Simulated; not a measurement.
**Run report: CH₅AlOSi, geometry relaxation**

System: CH₅AlOSi.
Method: RKS PBE0/def2-SVP.

It belongs to a series of runs on one base structure; here: end point A relaxed.

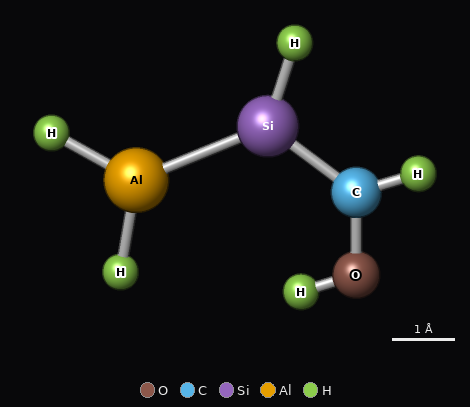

*The structure as given in the input (ball-and-stick view, seen at a tilt). Sticks mark near contacts.*

**Input file**
```yaml
crystal:
  periodic: [false, false, false]
  atoms:
    - { symbol: O, position_ang: [-1.42054, 1.49293, -0.61379] }
    - { symbol: C, position_ang: [-0.10693, 1.63072, -0.22795] }
    - { symbol: Si, position_ang: [0.98021, 0.29853, 0.24779] }
    - { symbol: Al, position_ang: [0.14952, -1.94009, 0.28149] }
    - { symbol: H, position_ang: [-1.67538, 0.56362, -0.58065] }
    - { symbol: H, position_ang: [0.17058, 2.67456, -0.26689] }
    - { symbol: H, position_ang: [2.29495, 0.87544, 0.58923] }
    - { symbol: H, position_ang: [-1.31265, -2.35016, -0.11041] }
    - { symbol: H, position_ang: [0.92023, -3.24556, 0.68117] }
basis:
  gaussian: { orbitals: def2-SVP }
hamiltonian:
  xc: pbe0
relax:
  f_tol: 0.015
  max_steps: 40
```

Machine: 1 thread of Arm Neoverse V2, 128 GiB of memory available, shared host.

Command:
```bash
dft run input.yaml --threads 1 --pin off --max-ram 2048MiB --backend cpu --events-out ev --progress --plain --runs-dir out
```

**What the program printed**
```
The last accepted step is kept in [file] (removed where the run ends without a failure and the disk answers)
Engine: dft, aarch64-unknown-linux-gnu
Functional definition: PBE0
  parameter a = 0.25
  parameter kappa = 0.804
  parameter beta = 0.06672455060314922
  exchange = (1 - a)*pbe_x(kappa = kappa, mu = beta*pi^2/3) + a*exact_x
  correlation = pbe_c(beta = beta)
926 factors; integrals over basis functions are off by at most 4.8e-4 eV
mean field evaluation 1: about -17614.5210 eV, gradient 4.9e1 eV
mean field evaluation 2: about -17591.9870 eV, gradient 1.0e2 eV
mean field evaluation 4: about -17620.6650 eV, gradient 1.0e1 eV
mean field evaluation 8: about -17620.8999 eV, gradient 1.5e-1 eV
mean field evaluation 16: about -17620.9000 eV, gradient 9.1e-6 eV
mean field -17620.89999266 eV, -647.5561308552 hartree, gradient 9.1e-6 eV, S^2 0.000000; 0 other end points of the search recorded, 0 dependent functions left out
the calculation of the forces begins
reference -17620.90002173 eV, -647.5561319235 hartree; 23, 23 occupied and 66, 66 virtual orbitals, 926 factors
relax step   1: F+E_penalty+E_count = -17620.89999266 eV  Δ(F+E_penalty+E_count) = +0.000e0 eV  max|allowed force component| = 1.802e0 eV/Å  Δτ_max = 0.0000 Å  (26 SCF iters, accepted)
these checks for a lower state are left out or cut short: starts, cluster_reference, orbital_swaps, neighbouring_geometries, increment
926 factors; integrals over basis functions are off by at most 6.9e-4 eV
mean field -17621.04876522 eV, -647.5615981459 hartree, gradient 6.5e-5 eV, S^2 0.000000; 0 other end points of the search recorded, 0 dependent functions left out
[... from here on the field's lines of each further geometry are left out, up to the last ...]
relax step   2: F+E_penalty+E_count = -17621.04876522 eV  Δ(F+E_penalty+E_count) = -1.488e-1 eV  max|allowed force component| = 9.266e-1 eV/Å  Δτ_max = 0.1914 Å  (26 SCF iters, accepted)
relax step   3: F+E_penalty+E_count = -17621.05945823 eV  Δ(F+E_penalty+E_count) = -1.069e-2 eV  max|allowed force component| = 3.329e-1 eV/Å  Δτ_max = 0.0462 Å  (26 SCF iters, accepted)
relax step   4: F+E_penalty+E_count = -17621.06411360 eV  Δ(F+E_penalty+E_count) = -4.655e-3 eV  max|allowed force component| = 2.906e-1 eV/Å  Δτ_max = 0.0363 Å  (26 SCF iters, accepted)
relax step   5: F+E_penalty+E_count = -17621.06731159 eV  Δ(F+E_penalty+E_count) = -3.198e-3 eV  max|allowed force component| = 1.028e-1 eV/Å  Δτ_max = 0.0157 Å  (27 SCF iters, accepted)
relax step   6: F+E_penalty+E_count = -17621.06867021 eV  Δ(F+E_penalty+E_count) = -1.359e-3 eV  max|allowed force component| = 3.175e-2 eV/Å  Δτ_max = 0.0178 Å  (24 SCF iters, accepted)
relax step   7: F+E_penalty+E_count = -17621.06968466 eV  Δ(F+E_penalty+E_count) = -1.014e-3 eV  max|allowed force component| = 2.868e-2 eV/Å  Δτ_max = 0.0342 Å  (26 SCF iters, accepted)
relax step   8: F+E_penalty+E_count = -17621.07027270 eV  Δ(F+E_penalty+E_count) = -5.880e-4 eV  max|allowed force component| = 2.482e-2 eV/Å  Δτ_max = 0.0351 Å  (26 SCF iters, accepted)
relax step   9: F+E_penalty+E_count = -17621.07093002 eV  Δ(F+E_penalty+E_count) = -6.573e-4 eV  max|allowed force component| = 3.266e-2 eV/Å  Δτ_max = 0.0511 Å  (26 SCF iters, accepted)
relax step  10: F+E_penalty+E_count = -17621.07117761 eV  Δ(F+E_penalty+E_count) = -2.476e-4 eV  max|allowed force component| = 5.746e-2 eV/Å  Δτ_max = 0.0497 Å  (26 SCF iters, accepted)
relax step  11: F+E_penalty+E_count = -17621.07138800 eV  Δ(F+E_penalty+E_count) = -2.104e-4 eV  max|allowed force component| = 4.380e-2 eV/Å  Δτ_max = 0.0133 Å  (24 SCF iters, accepted)
the calculation of the forces begins
reference -17621.07145342 eV, -647.5624319218 hartree; 23, 23 occupied and 66, 66 virtual orbitals, 926 factors
relax step  12: F+E_penalty+E_count = -17621.07142492 eV  Δ(F+E_penalty+E_count) = -3.693e-5 eV  max|allowed force component| = 1.390e-2 eV/Å  Δτ_max = 0.0034 Å  (23 SCF iters, accepted)
```

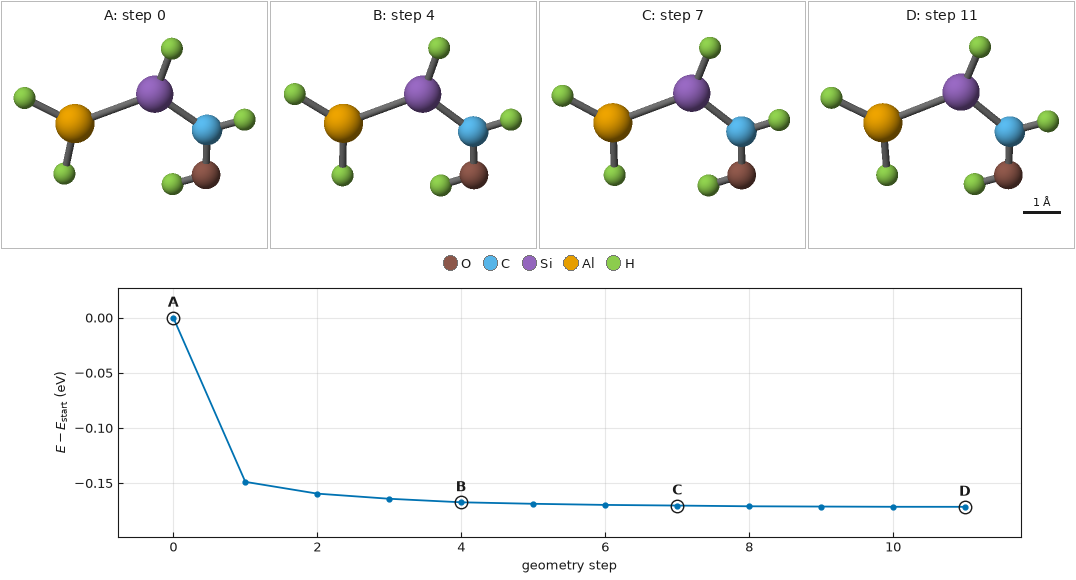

*Frames of the relaxation (ball-and-stick view, seen at a tilt) above the curves, on which the letters mark them (the first geometry is step 0 here and step 1 in the log).*

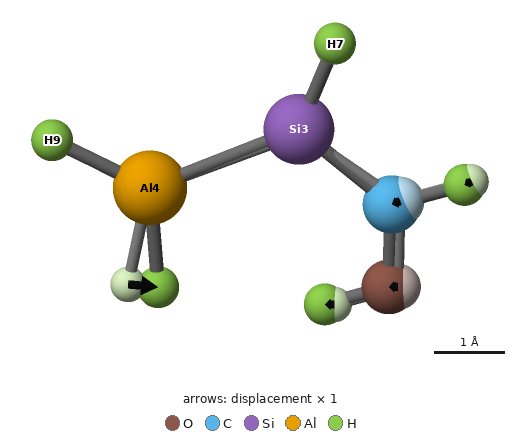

*Start (faint) and end (solid) with the displacements as black arrows, at true length (ball-and-stick view, seen at a tilt). The two geometries are laid on each other by the best rigid fit.*

Over 11 geometry steps the energy falls by 0.171 eV. The largest force component goes from 1.8 to 0.014 eV/Å. The atom that moves furthest after the best rigid fit is H8 (0.43 Å). By element the largest moves are H 0.43 Å, O 0.13 Å, C 0.12 Å, Si 0.06 Å, Al 0.03 Å. Among the contacts that change: O1–C2 1.376 → 1.331 Å, Al4–H8 1.568 → 1.603 Å, Si3–Al4 2.388 → 2.363 Å, C2–H6 1.081 → 1.100 Å. Among the angles that change: H8–Al4–H9 107.7° → 121.6°, Si3–Al4–H8 124.5° → 110.7°, C2–Si3–Al4 119.5° → 113.6°. (Atoms are counted from 1 in the order of the input.)

```
926 factors; integrals over basis functions are off by at most 7.3e-4 eV
mean field -17621.07142492 eV, -647.5624308747 hartree, gradient 1.4e-5 eV, S^2 0.000000; 1 other end points of the search recorded, 0 dependent functions left out
the calculation of the forces begins
reference -17621.07145342 eV, -647.5624319218 hartree; 23, 23 occupied and 66, 66 virtual orbitals, 926 factors
Total energy: -17621.07145342 eV, -647.5624319218 hartree
Atom 0 at    -1.422309     1.364047    -0.597765 Å, force    -0.000948     0.013900    -0.002657 eV/Å
Atom 1 at    -0.151699     1.514444    -0.230937 Å, force     0.001621    -0.004639     0.001867 eV/Å
Atom 2 at     1.032489     0.287729     0.277758 Å, force    -0.001765    -0.007938     0.000384 eV/Å
Atom 3 at     0.172187    -1.913036     0.285733 Å, force     0.005500     0.013879     0.000115 eV/Å
Atom 4 at    -1.673224     0.428586    -0.559898 Å, force    -0.001195    -0.008546     0.000866 eV/Å
Atom 5 at     0.128987     2.576838    -0.275332 Å, force    -0.001685    -0.002476    -0.000312 eV/Å
Atom 6 at     2.344101     0.913592     0.599423 Å, force    -0.000553    -0.001316    -0.000198 eV/Å
Atom 7 at    -1.362097    -1.924670    -0.178272 Å, force    -0.002237    -0.000708    -0.000626 eV/Å
Atom 8 at     0.931555    -3.247540     0.679280 Å, force     0.001263    -0.002157     0.000561 eV/Å
Dipole moment:    -0.040187    -0.043194    -0.006966 e Å
```

**Trajectory as extended XYZ (Å, eV, eV/Å), 12 frames, from step=1 to step=12**
```
9
Properties=species:S:1:pos:R:3:forces:R:3 step=1 energy=-17620.89999
O    -1.4205    1.4929   -0.6138    1.4434   0.5670   0.3874
C    -0.1069    1.6307   -0.2280   -1.8021  -1.4433  -0.4091
Si    0.9802    0.2985    0.2478   -0.2890   0.3515  -0.1187
Al    0.1495   -1.9401    0.2815    0.1275  -0.1199   0.0574
H    -1.6754    0.5636   -0.5806   -0.0040  -0.1387   0.0131
H     0.1706    2.6746   -0.2669    0.2375   0.5425   0.0148
H     2.2950    0.8754    0.5892    0.2903  -0.0629   0.0971
H    -1.3127   -2.3502   -0.1104   -0.5086   0.3627  -0.2010
H     0.9202   -3.2456    0.6812    0.5050  -0.0591   0.1590
9
Properties=species:S:1:pos:R:3:forces:R:3 step=2 energy=-17621.04876
O    -1.4291    1.4914   -0.6137    0.7481   0.1135   0.1879
C    -0.1322    1.5850   -0.2382   -0.9266  -0.3756  -0.1658
Si    0.9611    0.2690    0.2472   -0.0106   0.0697  -0.0160
Al    0.1512   -1.9728    0.2873   -0.0461   0.0051  -0.0226
H    -1.7060    0.5655   -0.5901   -0.0422  -0.0384  -0.0112
H     0.1690    2.6367   -0.2597    0.1612   0.0989   0.0113
H     2.3022    0.8062    0.6006    0.0459   0.0136   0.0055
H    -1.3816   -2.1767   -0.1529    0.1289   0.0444   0.0349
H     1.0654   -3.2044    0.7195   -0.0585   0.0687  -0.0239
9
Properties=species:S:1:pos:R:3:forces:R:3 step=3 energy=-17621.05946
O    -1.4227    1.4686   -0.6128    0.1346  -0.0123   0.1306
C    -0.1507    1.5636   -0.2120   -0.1421   0.0088  -0.3329
Si    0.9728    0.2696    0.2543    0.0149  -0.0039   0.0514
Al    0.1462   -1.9552    0.2812    0.0325   0.0034   0.0359
H    -1.7043    0.5431   -0.5880   -0.0577  -0.0118  -0.0041
H     0.1713    2.6130   -0.2762    0.0474  -0.0189   0.1314
H     2.3155    0.8140    0.6016   -0.0268   0.0234   0.0046
H    -1.3833   -2.1313   -0.1610    0.0507   0.0192   0.0095
H     1.0552   -3.1854    0.7128   -0.0536  -0.0078  -0.0263
9
Properties=species:S:1:pos:R:3:forces:R:3 step=4 energy=-17621.06411
O    -1.4220    1.4592   -0.6104   -0.1725  -0.0900  -0.0729
C    -0.1485    1.5466   -0.2439    0.1623   0.2906   0.1599
Si    0.9797    0.2692    0.2537    0.0573  -0.0349   0.0006
Al    0.1499   -1.9473    0.2852    0.0749  -0.0055   0.0053
H    -1.7088    0.5345   -0.5893   -0.0409   0.0057  -0.0244
H     0.1652    2.6051   -0.2483    0.0219  -0.1591  -0.0423
H     2.3192    0.8246    0.6006   -0.0465   0.0263  -0.0225
H    -1.3763   -2.1038   -0.1574   -0.0260   0.0092  -0.0061
H     1.0416   -3.1880    0.7098   -0.0305  -0.0424   0.0025
9
Properties=species:S:1:pos:R:3:forces:R:3 step=5 energy=-17621.06731
O    -1.4241    1.4630   -0.6110   -0.0361  -0.0378  -0.0077
C    -0.1498    1.5518   -0.2350    0.0156   0.1028   0.0102
Si    0.9780    0.2699    0.2543    0.0454  -0.0143   0.0147
Al    0.1571   -1.9521    0.2863    0.0388  -0.0004   0.0093
H    -1.7124    0.5388   -0.5902   -0.0241   0.0061  -0.0107
H     0.1708    2.6052   -0.2565    0.0172  -0.0716   0.0034
H     2.3139    0.8322    0.5991   -0.0214   0.0214  -0.0097
H    -1.3699   -2.1060   -0.1567   -0.0199   0.0129  -0.0075
H     1.0364   -3.2028    0.7097   -0.0156  -0.0191  -0.0019
9
Properties=species:S:1:pos:R:3:forces:R:3 step=6 energy=-17621.06867
O    -1.4256    1.4580   -0.6102   -0.0054  -0.0083   0.0055
C    -0.1513    1.5482   -0.2321   -0.0089   0.0139  -0.0256
Si    0.9826    0.2710    0.2568    0.0317  -0.0108   0.0165
Al    0.1636   -1.9519    0.2876    0.0186   0.0003   0.0083
H    -1.7158    0.5344   -0.5897   -0.0043   0.0050  -0.0009
H     0.1738    2.5987   -0.2593   -0.0016  -0.0189   0.0099
H     2.3126    0.8481    0.5976   -0.0083   0.0118  -0.0040
H    -1.3650   -2.0903   -0.1580   -0.0146   0.0131  -0.0069
H     1.0250   -3.2164    0.7073   -0.0072  -0.0060  -0.0029
9
Properties=species:S:1:pos:R:3:forces:R:3 step=7 energy=-17621.06968
O    -1.4266    1.4441   -0.6083   -0.0044   0.0127   0.0013
C    -0.1527    1.5388   -0.2317    0.0058  -0.0287  -0.0157
Si    0.9928    0.2728    0.2616    0.0151  -0.0115   0.0115
Al    0.1703   -1.9477    0.2894    0.0017  -0.0001   0.0021
H    -1.7169    0.5205   -0.5871    0.0135  -0.0033   0.0065
H     0.1728    2.5883   -0.2606   -0.0217   0.0172   0.0005
H     2.3149    0.8712    0.5958   -0.0028  -0.0019  -0.0010
H    -1.3611   -2.0565   -0.1618   -0.0016   0.0092  -0.0019
H     1.0065   -3.2315    0.7027   -0.0055   0.0063  -0.0033
9
Properties=species:S:1:pos:R:3:forces:R:3 step=8 energy=-17621.07027
O    -1.4267    1.4274   -0.6065   -0.0132   0.0102  -0.0055
C    -0.1534    1.5304   -0.2325    0.0248  -0.0057   0.0059
Si    1.0027    0.2753    0.2655    0.0103  -0.0169   0.0071
Al    0.1737   -1.9414    0.2899   -0.0053   0.0050  -0.0030
H    -1.7118    0.5022   -0.5828    0.0132  -0.0129   0.0062
H     0.1648    2.5824   -0.2618   -0.0219   0.0140  -0.0072
H     2.3207    0.8851    0.5956   -0.0050  -0.0043  -0.0016
H    -1.3594   -2.0216   -0.1655    0.0033   0.0016   0.0011
H     0.9893   -3.2398    0.6981   -0.0062   0.0090  -0.0029
9
Properties=species:S:1:pos:R:3:forces:R:3 step=9 energy=-17621.07093
O    -1.4251    1.3957   -0.6026    0.0029   0.0007  -0.0026
C    -0.1525    1.5183   -0.2324    0.0201   0.0327   0.0162
Si    1.0212    0.2812    0.2725   -0.0132  -0.0130  -0.0040
Al    0.1743   -1.9262    0.2884   -0.0053  -0.0112  -0.0027
H    -1.6962    0.4662   -0.5730    0.0071  -0.0186   0.0035
H     0.1484    2.5757   -0.2661   -0.0147   0.0006  -0.0109
H     2.3331    0.9068    0.5966   -0.0068  -0.0111  -0.0013
H    -1.3610   -1.9710   -0.1716    0.0155   0.0069   0.0043
H     0.9579   -3.2467    0.6882   -0.0055   0.0131  -0.0025
9
Properties=species:S:1:pos:R:3:forces:R:3 step=10 energy=-17621.07118
O    -1.4245    1.3709   -0.5998    0.0113  -0.0192   0.0035
C    -0.1530    1.5115   -0.2319    0.0019   0.0575   0.0078
Si    1.0306    0.2843    0.2765    0.0015  -0.0120  -0.0003
Al    0.1755   -1.9175    0.2876   -0.0059   0.0171  -0.0058
H    -1.6817    0.4370   -0.5643    0.0008  -0.0055  -0.0006
H     0.1322    2.5737   -0.2716   -0.0008  -0.0262  -0.0040
H     2.3415    0.9121    0.5984   -0.0054   0.0013  -0.0020
H    -1.3597   -1.9216   -0.1773    0.0100  -0.0185   0.0056
H     0.9391   -3.2503    0.6823   -0.0135   0.0055  -0.0041
9
Properties=species:S:1:pos:R:3:forces:R:3 step=11 energy=-17621.07139
O    -1.4227    1.3628   -0.5980    0.0120  -0.0184   0.0084
C    -0.1520    1.5117   -0.2301   -0.0003   0.0438  -0.0120
Si    1.0347    0.2874    0.2785   -0.0094  -0.0016  -0.0021
Al    0.1730   -1.9110    0.2850   -0.0021  -0.0085   0.0041
H    -1.6739    0.4272   -0.5599   -0.0023   0.0042  -0.0014
H     0.1283    2.5748   -0.2754   -0.0013  -0.0223   0.0048
H     2.3453    0.9158    0.5994   -0.0024  -0.0017  -0.0003
H    -1.3623   -1.9212   -0.1786    0.0067   0.0025   0.0005
H     0.9295   -3.2475    0.6791   -0.0009   0.0021  -0.0020
9
Properties=species:S:1:pos:R:3:forces:R:3 step=12 energy=-17621.07142
O    -1.4223    1.3640   -0.5978   -0.0009   0.0139  -0.0027
C    -0.1517    1.5144   -0.2309    0.0016  -0.0046   0.0019
Si    1.0325    0.2877    0.2778   -0.0018  -0.0079   0.0004
Al    0.1722   -1.9130    0.2857    0.0055   0.0139   0.0001
H    -1.6732    0.4286   -0.5599   -0.0012  -0.0085   0.0009
H     0.1290    2.5768   -0.2753   -0.0017  -0.0025  -0.0003
H     2.3441    0.9136    0.5994   -0.0006  -0.0013  -0.0002
H    -1.3621   -1.9247   -0.1783   -0.0022  -0.0007  -0.0006
H     0.9316   -3.2475    0.6793    0.0013  -0.0022   0.0006
```

**Summary**

| quantity | value |
| --- | --- |
| outcome | converged |
| total energy | −17621.0715 eV |
| mean-field energy | −17621.0715 eV |
| largest force (length of the vector) at the end | 0.015 eV/Å |
| wall time | 48 s |
| peak memory | 0.19 GiB |
